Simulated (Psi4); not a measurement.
# Single-point calculation of SeO (charge +1)

System: SeO (Selenium monoxide), charge +1, multiplicity 2.
Method: B3LYP/def2-TZVP, UKS (Psi4 1.11).

The geometry is that of the parent species in another charge or spin state. The geometry comes from this level: GFN2-xTB.

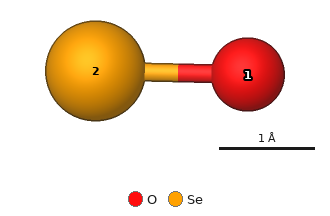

**Figure 1.** The input geometry (ball-and-stick view, seen at a tilt; atoms are numbered from 1 in the order of the input). Bond lengths as drawn: O–Se 1.60 Å.

**Input (input.in)**
```
memory 1.6 GB

molecule {
  1 2
  O      0.00000000     0.00000000     0.00000000
  Se     0.00000000     0.00000000     3.03151755
  units au
  symmetry c1
}

set basis def2-TZVP
set reference uks
set puream true
set scf_type pk
set dft_radial_points 250
set dft_spherical_points 1202
set maxiter 150

energy("b3lyp")
```

Launch command:
```bash
psi4 input.in input.out -n 1
```

**What the program printed**
```
Psi4 1.11 release

   => Loading Basis Set <=

    Name: DEF2-TZVP
    Role: ORBITAL
    Keyword: BASIS

         ---------------------------------------------------------
                                   SCF
                              UKS Reference
                        1 Threads,   1525 MiB Core
         ---------------------------------------------------------

  ==> Geometry <==

    Molecular point group: c1
    Full point group: C_inf_v

    Geometry (in Bohr), charge = 1, multiplicity = 2:

       Center              X                  Y                   Z               Mass
    ------------   -----------------  -----------------  -----------------  -----------------
         O            0.000000000000     0.000000000000    -2.525958815921    15.994914619570
         SE           0.000000000000     0.000000000000     0.505558734079    79.916521800000

  Running in c1 symmetry.

  Rotational constants: A = ************  B =      0.49150  C =      0.49150 [cm^-1]
  Rotational constants: A = ************  B =  14734.88177  C =  14734.88177 [MHz]
  Nuclear repulsion =   89.724039367675772

  Charge       = 1
  Multiplicity = 2
  Electrons    = 41
  Nalpha       = 21
  Nbeta        = 20

  ==> Algorithm <==

  SCF Algorithm Type is PK.
  DIIS enabled.
  MOM disabled.
  Fractional occupation disabled.
  Guess Type is SAD.
  Energy threshold   = 1.00e-06
  Density threshold  = 1.00e-06
  Integral threshold = 1.00e-12

  ==> Primary Basis <==

  Basis Set: DEF2-TZVP
    Blend: DEF2-TZVP
    Number of shells: 27
    Number of basis functions: 79
    Number of Cartesian functions: 91
    Spherical Harmonics?: true
    Max angular momentum: 3

  ==> DFT Potential <==

   => LibXC <=

    Version 7.1.2

   => Composite Functional: B3LYP <=

    B3LYP Hyb-GGA Exchange-Correlation Functional

    Deriv               =              1
    GGA                 =           TRUE
    Meta                =          FALSE

    Exchange Hybrid     =           TRUE
    MP2 Hybrid          =          FALSE

   => Exchange Functionals <=

    0.0800   Slater exchange
    0.7200         Becke 88

   => Exact (HF) Exchange <=

    0.2000               HF

   => Correlation Functionals <=

    0.1900   Vosko, Wilk & Nusair (VWN5_RPA)
    0.8100   Lee, Yang & Parr

   => LibXC Density Thresholds  <==

    XC_HYB_GGA_XC_B3LYP:  1.00E-15

   => Molecular Quadrature <=

    Radial Scheme          =       TREUTLER
    Pruning Scheme         =           NONE
    Nuclear Scheme         =       TREUTLER

    Blocking Scheme        =         OCTREE
    BS radius alpha        =              1
    Pruning alpha          =              1
    Radial Points          =            250
    Spherical Points       =           1202
    Total Points           =         557390
    Total Blocks           =           3958
    Max Points             =            256
    Max Functions          =             78
    Weights Tolerance      =       1.00E-15

  ==> Integral Setup <==

  Using in-core PK algorithm.
   Calculation information:
      Number of atoms:                   2
      Number of AO shells:              27
      Number of primitives:             59
      Number of atomic orbitals:        91
      Number of basis functions:        79

      Integral cutoff                 1.00e-12
      Number of threads:                 1

  Performing in-core PK
  Using 9988760 doubles for integral storage.
  We computed 68919 shell quartets total.
  Whereas there are 71631 unique shell quartets.

  ==> DiskJK: Disk-Based J/K Matrices <==

    J tasked:                  Yes
    K tasked:                  Yes
    wK tasked:                  No
    Memory [MiB]:              297
    Schwarz Cutoff:          1E-12

  Cached 50.0% of DFT collocation blocks in 0.520 [GiB].

  Minimum eigenvalue in the overlap matrix is 3.1253998965E-03.
  Reciprocal condition number of the overlap matrix is 7.2919965754E-04.
    Using symmetric orthogonalization.

  ==> Pre-Iterations <==

  SCF Guess: Superposition of Atomic Densities via on-the-fly atomic UHF (no occupation information).

   -------------------------
    Irrep   Nso     Nmo
   -------------------------
     A         79      79
   -------------------------
    Total      79      79
   -------------------------

  ==> Iterations <==

                        Total Energy        Delta E     RMS |[F,P]|

   @UKS iter SAD: -2474.11680883721601   -2.47412e+03   0.00000e+00
   @UKS iter   1: -2475.92931159891714   -1.81250e+00   2.42577e-02 ADIIS/DIIS
   @UKS iter   2: -2475.94157406233307   -1.22625e-02   2.29253e-02 ADIIS/DIIS
   @UKS iter   3: -2476.23555149873391   -2.93977e-01   8.43082e-03 ADIIS/DIIS
   @UKS iter   4: -2476.40153834475268   -1.65987e-01   2.42102e-03 ADIIS/DIIS
   @UKS iter   5: -2476.41503213752912   -1.34938e-02   2.16225e-04 ADIIS/DIIS
   @UKS iter   6: -2476.41514104278303   -1.08905e-04   8.43558e-05 DIIS
   @UKS iter   7: -2476.41516048921767   -1.94464e-05   5.92023e-06 DIIS
   @UKS iter   8: -2476.41516164652694   -1.15731e-06   4.06274e-06 DIIS
   @UKS iter   9: -2476.41516249392589   -8.47399e-07   4.00258e-06 DIIS
   @UKS iter  10: -2476.41516303164826   -5.37722e-07   2.23506e-06 DIIS
   @UKS iter  11: -2476.41516319773473   -1.66086e-07   5.82805e-07 DIIS
  Energy and wave function converged.

  ==> Post-Iterations <==

   Electrons on quadrature grid:
      Nalpha   =   20.9999999911 ; deviation = -8.937e-09
      Nbeta    =   19.9999999914 ; deviation = -8.639e-09
      Ntotal   =   40.9999999824 ; deviation = -1.758e-08

   @Spin Contamination Metric:   3.687504590E-03
   @S^2 Expected:                7.500000000E-01
   @S^2 Observed:                7.536875046E-01
   @S   Expected:                5.000000000E-01
   @S   Observed:                5.000000000E-01

    Orbital Energies [Eh]
    ---------------------

    Alpha Occupied:

       1A   -454.330007     2A    -58.510097     3A    -52.563988
       4A    -52.561709     5A    -52.561208     6A    -19.537875
       7A     -8.248427     8A     -6.194262     9A     -6.186583
      10A     -6.185002    11A     -2.546744    12A     -2.544199
      13A     -2.542106    14A     -2.537477    15A     -2.536229
      16A     -1.366998    17A     -0.990921    18A     -0.740576
      19A     -0.740483    20A     -0.718650    21A     -0.566433

    Alpha Virtual:

      22A     -0.491131    23A     -0.302371    24A     -0.056223
      25A     -0.054685    26A     -0.037627    27A     -0.036188
      28A     -0.030957    29A      0.025241    30A      0.027611
      31A      0.064313    32A      0.126224    33A      0.257929
      34A      0.258410    35A      0.270705    36A      0.521551
      37A      0.770786    38A      0.774985    39A      0.783718
      40A      0.785250    41A      0.857815    42A      0.858865
      43A      0.899521    44A      0.949451    45A      0.949676
      46A      1.001953    47A      1.003147    48A      1.034799
      49A      1.039315    50A      1.089597    51A      1.311443
      52A      1.312280    53A      1.578178    54A      1.758490
      55A      1.774841    56A      1.775590    57A      2.317038
      58A      2.323214    59A      2.495594    60A      3.024100
      61A      3.026959    62A      3.033814    63A      3.137658
      64A      3.146161    65A      3.184714    66A      4.763541
      67A      4.763624    68A      4.802320    69A      4.802923
      70A      4.960807    71A      4.963620    72A      5.074461
      73A      5.850511    74A      5.852230    75A      6.153271
      76A      6.169523    77A      6.174096    78A      6.845491
      79A     42.810890

    Beta Occupied:

       1A   -454.328386     2A    -58.509174     3A    -52.563435
       4A    -52.560591     5A    -52.557898     6A    -19.526876
       7A     -8.245895     8A     -6.193343     9A     -6.185628
      10A     -6.177611    11A     -2.546144    12A     -2.543804
      13A     -2.537891    14A     -2.532257    15A     -2.532086
      16A     -1.345666    17A     -0.960586    18A     -0.727039
      19A     -0.709587    20A     -0.680923

    Beta Virtual:

      21A     -0.479735    22A     -0.445481    23A     -0.291673
      24A     -0.037699    25A     -0.036218    26A     -0.035205
      27A     -0.023761    28A     -0.023477    29A      0.030120
      30A      0.050333    31A      0.072609    32A      0.131700
      33A      0.260750    34A      0.271623    35A      0.274163
      36A      0.526742    37A      0.772453    38A      0.792362
      39A      0.806025    40A      0.807043    41A      0.873848
      42A      0.874249    43A      0.911750    44A      0.979579
      45A      0.980324    46A      1.006319    47A      1.030481
      48A      1.039173    49A      1.064527    50A      1.097990
      51A      1.331872    52A      1.331891    53A      1.587611
      54A      1.766797    55A      1.778542    56A      1.799043
      57A      2.330933    58A      2.355676    59A      2.510179
      60A      3.029100    61A      3.042722    62A      3.057435
      63A      3.139327    64A      3.160314    65A      3.192195
      66A      4.789102    67A      4.789127    68A      4.819046
      69A      4.819515    70A      4.965122    71A      4.985845
      72A      5.086541    73A      5.890127    74A      5.890542
      75A      6.166334    76A      6.180546    77A      6.205629
      78A      6.855090    79A     42.822010

    Final Occupation by Irrep:
              A
    DOCC [    20 ]
    SOCC [     1 ]
    NA   [    21 ]
    NB   [    20 ]

  @UKS Final Energy: -2476.41516319773473

   => Energetics <=

    Nuclear Repulsion Energy =             89.7240393676757719
    One-Electron Energy =               -3609.6463038978336044
    Two-Electron Energy =                1120.2372411941962582
    DFT Exchange-Correlation Energy =     -76.7301398617730399
    Empirical Dispersion Energy =           0.0000000000000000
    VV10 Nonlocal Energy =                  0.0000000000000000
    Total Energy =                      -2476.4151631977347279

  UHF NO Occupations:
  HONO-2 :   19  A 1.9994275
  HONO-1 :   20  A 1.9989447
  HONO-0 :   21  A 1.0000000
  LUNO+0 :   22  A 0.0010553
  LUNO+1 :   23  A 0.0005725
  LUNO+2 :   24  A 0.0001026
  LUNO+3 :   25  A 0.0000878

Computation Completed

Properties will be evaluated at   0.000000,   0.000000,   0.000000 [a0]

Properties computed using the SCF density matrix

 Multipole Moments:

 ------------------------------------------------------------------------------------
     Multipole            Electronic (a.u.)      Nuclear  (a.u.)        Total (a.u.)
 ------------------------------------------------------------------------------------

 L = 1.  Multiply by 2.5417464519 to convert [e a0] to [Debye]
 Dipole X            :         -0.0000000            0.0000000           -0.0000000
 Dipole Y            :          0.0000000            0.0000000            0.0000000
 Dipole Z            :          3.7675310           -3.0186736            0.7488575
 Magnitude           :                                                    0.7488575

 ------------------------------------------------------------------------------------

	total time  =         17 seconds =       0.28 minutes

    Psi4 run time: 0:00:17.61
```

**Key numbers**

- outcome: converged
- total energy: −2476.415163 hartree
- basis functions: 79
- ⟨S²⟩: 0.754
- hardware: 1 thread of Intel Xeon (Granite Rapids), 64 GiB of memory available, shared host
- wall time: 19 s
- peak memory: 0.91 GiB
